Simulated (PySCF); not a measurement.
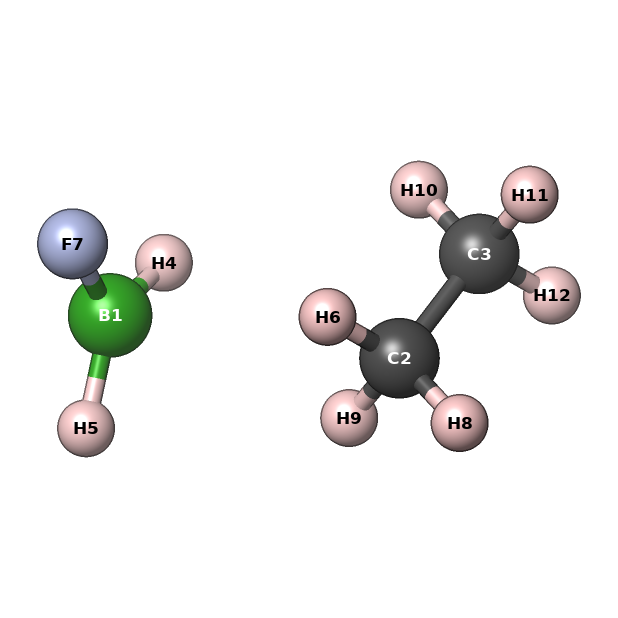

Computed geometry: PBE0-D4/def2-TZVP optimisation. No frequency run is at hand to confirm it as a minimum.

Which atoms are bonded, and how long are the bonds?

```csv
bond,length (Å)
B1–H4,1.197
B1–H5,1.197
B1–F7,1.318
C2–C3,1.518
C2–H6,1.093
C2–H8,1.092
C2–H9,1.094
C3–H10,1.093
C3–H11,1.092
C3–H12,1.092
```

Cost: the PBE0-D4/def2-TZVP run behind this (12 atoms in its input) took 12 min of wall time on 4 threads of Intel Xeon at 2.5 GHz. The host was shared, so the time is rough.
